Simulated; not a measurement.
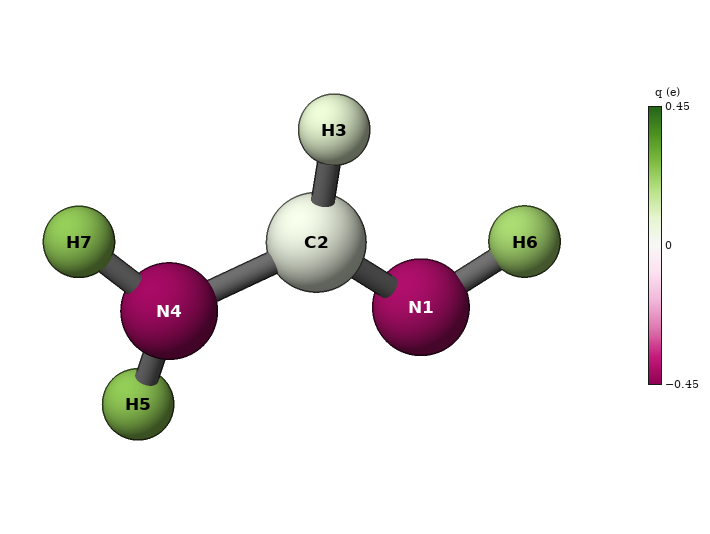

Atoms are coloured by their Mulliken charges. Computed geometry: PBE0-D4/def2-TZVP optimisation. Level of theory: RKS PBE0-D4/def2-TZVP.

Question: Which atom carries the highest charge (most positive or least negative)?

Answer: H5 (0.25 e).

Question: And the lowest?

Answer: N4 (−0.42 e).

Give the Mulliken charges atom by atom.

| atom | value (e) |
| --- | --- |
| N1 | −0.40 |
| C2 | 0.04 |
| H3 | 0.09 |
| N4 | −0.42 |
| H5 | 0.25 |
| H6 | 0.21 |
| H7 | 0.24 |

Mulliken values depend strongly on the basis set and can even reverse the polarity of a bond.

Time and hardware: the PBE0-D4/def2-TZVP vibrational analysis behind this (7 atoms in its input) took 9 s on 4 threads of AMD EPYC 9R45. The host was shared, so the time is rough. The program was a development build.
